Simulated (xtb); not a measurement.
Frequency calculation of Ge2BH6O (part 1 of 2)

The run: frequency calculation of Ge2BH6O, multiplicity 2, SMILES [BH2][GeH2][O][GeH2]. Method and program: GFN2-xTB (xtb 6.7.1).

The geometry was optimised with GFN2-xTB.

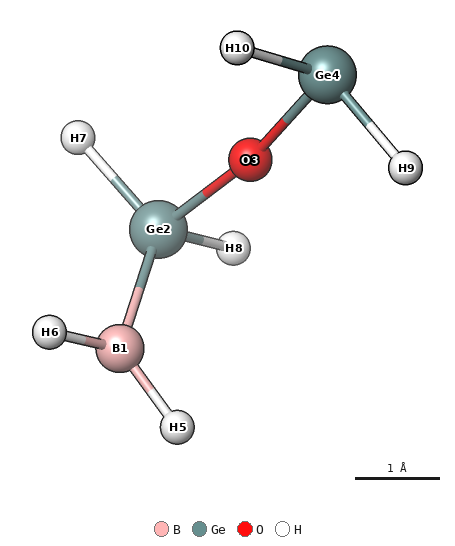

Fig. 1: The input geometry (ball-and-stick view, seen at a tilt; atoms are numbered from 1 in the order of the input). Sticks mark near contacts.

## Summary

```csv
quantity,value
outcome,converged
electrons treated,23
total energy,−12.183642 hartree
dispersion energy,−0.005963 hartree
basis functions,34
zero-point energy,0.046477 hartree
dipole moment,1.26 D
"wavenumbers, lowest and highest",29 and 2713 cm⁻¹
hardware,"1 thread of Intel Xeon @ 2.70GHz, 189 GiB of memory available, shared host"
wall time,0.62 s
peak memory,0.071 GiB
```

## Remarks

Settings chosen away from the usual ones: method = gfn2-xtb; task = frequencies; x = {"symmetry_threshold": 0.01}; geo = {"prev": "A"}. The record of the run, not the program, notes: no spin polarisation: high-spin states lie too high.

## Input file (coord)
```
$coord
     -2.316123927386      2.370472450731     -1.131265647246  b
      0.878779339735      0.782082053938     -2.377124286689  ge
      1.068451150863     -1.285939730547      0.270741061875  o
      1.676187072543     -3.098867385468      2.944873603572  ge
     -4.258667897195      1.440254765884     -1.591602931205  h
     -2.223149402055      4.017690021783      0.328113147019  h
      3.431364697095      2.103227382186     -2.403637144218  h
      1.014839620708     -1.037875382167     -4.594321051451  h
     -1.079562740476     -4.308348797012      3.414716209938  h
      1.807882086168     -0.982714276589      5.139507038406  h
$end
```

## File xcontrol
```
$symmetry
   desy=0.01
$end
```

Launched with:
```bash
xtb coord --hess --uhf 1 -I xcontrol > out.txt 2> xtb.err
```

## Output
```
* xtb version 6.7.1
   ID    Z sym.   atoms
    1    5 b      1
    2   32 ge     2, 4
    3    8 o      3
    4    1 h      5-10

           -------------------------------------------------
          |                Calculation Setup                |
           -------------------------------------------------

          program call               : xtb coord --hess --uhf 1 -I xcontrol
          coordinate file            : coord
          omp threads                :                     1

           -------------------------------------------------
          |                 G F N 2 - x T B                 |
           -------------------------------------------------

      * Hamiltonian:
        H0-scaling (s, p, d)           1.850000    2.230000    2.230000
        zeta-weighting                 0.500000
      * Dispersion:
        s8                             2.700000
        a1                             0.520000
        a2                             5.000000
        s9                             5.000000
      * Repulsion:
        kExp                           1.500000    1.000000
        rExp                           1.000000
      * Coulomb:
        alpha                          2.000000
        third order                    shell-resolved
        anisotropic                    true
        a3                             3.000000
        a5                             4.000000
        cn-shift                       1.200000
        cn-exp                         4.000000
        max-rad                        5.000000

          ...................................................
          :                      SETUP                      :
          :.................................................:
          :  # basis functions                  34          :
          :  # atomic orbitals                  32          :
          :  # shells                           16          :
          :  # electrons                        23          :
          :  max. iterations                   250          :
          :  Hamiltonian                  GFN2-xTB          :
          :  restarted?                      false          :
          :  GBSA solvation                  false          :
          :  PC potential                    false          :
          :  electronic temp.          300.0000000     K    :
          :  accuracy                    1.0000000          :
          :  -> integral cutoff          0.2500000E+02      :
          :  -> integral neglect         0.1000000E-07      :
          :  -> SCF convergence          0.1000000E-05 Eh   :
          :  -> wf. convergence          0.1000000E-03 e    :
          :  Broyden damping             0.4000000          :
          :  net charge                          0          :
          :  unpaired electrons                  1          :
          ...................................................

 iter      E             dE          RMSdq      gap      omega  full diag
   1    -11.5933181 -0.115933E+02  0.149E+01    3.69       0.0  T
   2     -9.9570699  0.163625E+01  0.156E+01    2.53       1.0  T
   3    -11.5137188 -0.155665E+01  0.948E+00    3.37       1.0  T
   4    -11.9719426 -0.458224E+00  0.795E+00    1.45       1.0  T
   5    -12.2238512 -0.251909E+00  0.431E+00    1.23       1.0  T
   6    -12.2213230  0.252821E-02  0.401E+00    1.04       1.0  T
   7    -11.9644983  0.256825E+00  0.614E+00    0.59       1.0  T
   8    -12.2322208 -0.267723E+00  0.127E+00    0.89       1.0  T
   9    -12.2363197 -0.409893E-02  0.679E-01    1.26       1.0  T
  10    -12.2363095  0.102578E-04  0.685E-01    1.26       1.0  T
  11    -12.2368818 -0.572319E-03  0.390E-01    1.21       1.0  T
  12    -12.2368242  0.576083E-04  0.151E-01    1.22       1.0  T
  13    -12.2369565 -0.132308E-03  0.101E-01    1.19       1.0  T
  14    -12.2369780 -0.215472E-04  0.823E-02    1.18       1.0  T
  15    -12.2370024 -0.244041E-04  0.456E-02    1.16       1.0  T
  16    -12.2370059 -0.346777E-05  0.345E-02    1.15       1.0  T
  17    -12.2370102 -0.428264E-05  0.124E-02    1.14       2.6  T
  18    -12.2370107 -0.547133E-06  0.535E-03    1.14       5.9  T
  19    -12.2370109 -0.123009E-06  0.104E-03    1.14      30.3  T
  20    -12.2370109 -0.407394E-08  0.361E-04    1.14      87.7  T
  21    -12.2370109 -0.553515E-09  0.533E-05    1.14     593.3  T

   *** convergence criteria satisfied after 21 iterations ***

         #    Occupation            Energy/Eh            Energy/eV
      -------------------------------------------------------------
         1        2.0000           -0.6698887             -18.2286
       ...           ...                  ...                  ...
         6        2.0000           -0.4765694             -12.9681
         7        2.0000           -0.4640974             -12.6287
         8        2.0000           -0.4597784             -12.5112
         9        2.0000           -0.4279430             -11.6449
        10        2.0000           -0.4069970             -11.0750
        11        2.0000           -0.4045699             -11.0089
        12        1.0000           -0.3440764              -9.3628 (HOMO)
        13                         -0.3023386              -8.2271 (LUMO)
        14                         -0.1564521              -4.2573
        15                         -0.1394336              -3.7942
        16                         -0.1119874              -3.0473
        17                         -0.0762302              -2.0743
       ...                                ...                  ...
        32                          1.1561186              31.4596
      -------------------------------------------------------------
                  HL-Gap            0.0417378 Eh            1.1357 eV
             Fermi-level           -0.3487381 Eh           -9.4896 eV

 SCC (total)                   0 d,  0 h,  0 min,  0.014 sec
 SCC setup                      ...        0 min,  0.000 sec (  0.947%)
 Dispersion                     ...        0 min,  0.000 sec (  0.448%)
 classical contributions        ...        0 min,  0.000 sec (  0.165%)
 integral evaluation            ...        0 min,  0.002 sec ( 12.628%)
 iterations                     ...        0 min,  0.009 sec ( 62.173%)
 molecular gradient             ...        0 min,  0.003 sec ( 21.876%)
 printout                       ...        0 min,  0.000 sec (  1.640%)

         :::::::::::::::::::::::::::::::::::::::::::::::::::::
         ::                     SUMMARY                     ::
         :::::::::::::::::::::::::::::::::::::::::::::::::::::
         :: total energy             -12.183642286626 Eh    ::
         :: gradient norm              0.000043477359 Eh/a0 ::
         :: HOMO-LUMO gap              1.135743409830 eV    ::
         ::.................................................::
         :: SCC energy               -12.237000699229 Eh    ::
         :: -> isotropic ES            0.030711293811 Eh    ::
         :: -> anisotropic ES         -0.003389777061 Eh    ::
         :: -> anisotropic XC         -0.000083556576 Eh    ::
         :: -> dispersion             -0.005962993840 Eh    ::
         :: repulsion energy           0.053358412603 Eh    ::
         :: add. restraining           0.000000000000 Eh    ::
         :: total charge              -0.000000000000 e     ::
         :::::::::::::::::::::::::::::::::::::::::::::::::::::

           -------------------------------------------------
          |                Numerical Hessian                |
           -------------------------------------------------
step length          :   0.00500
SCC accuracy         :   0.30000
Hessian scale factor :   1.00000
frozen atoms in %    :   0.00000    0
RMS gradient         :   0.00004
estimated CPU  time      0.01 min

writing file <hessian>.

 projected vibrational frequencies (cm⁻¹)
eigval :       -0.00    -0.00     0.00     0.00     0.00     0.00
eigval :       28.63    51.73    75.94    93.96   188.17   239.48
eigval :      379.79   499.29   529.56   562.69   597.09   631.30
eigval :      678.43   703.85   743.79   757.77   861.33  1136.50
eigval :     1158.10  1398.30  1828.78  1882.13  2662.03  2712.55
           -------------------------------------------------
          |                Property Printout                |
           -------------------------------------------------

    * Orbital Energies and Occupations

         #    Occupation            Energy/Eh            Energy/eV
      -------------------------------------------------------------
         1        2.0000           -0.6698886             -18.2286
         2        2.0000           -0.6440749             -17.5262
         3        2.0000           -0.5804214             -15.7941
         4        2.0000           -0.5162423             -14.0477
         5        2.0000           -0.4779137             -13.0047
         6        2.0000           -0.4765695             -12.9681
         7        2.0000           -0.4640974             -12.6287
         8        2.0000           -0.4597788             -12.5112
         9        2.0000           -0.4279430             -11.6449
        10        2.0000           -0.4069968             -11.0749
        11        2.0000           -0.4045702             -11.0089
        12        1.0000           -0.3440762              -9.3628 (HOMO)
        13                         -0.3023392              -8.2271 (LUMO)
        14                         -0.1564522              -4.2573
        15                         -0.1394333              -3.7942
        16                         -0.1119874              -3.0473
        17                         -0.0762304              -2.0743
        18                         -0.0566161              -1.5406
        19                         -0.0493264              -1.3422
        20                          0.0042299               0.1151
        21                          0.0454313               1.2362
        22                          0.0795862               2.1657
        23                          0.0896609               2.4398
       ...                                ...                  ...
        32                          1.1561185              31.4596
      -------------------------------------------------------------
                  HL-Gap            0.0417370 Eh            1.1357 eV
             Fermi-level           -0.3487382 Eh           -9.4896 eV
```
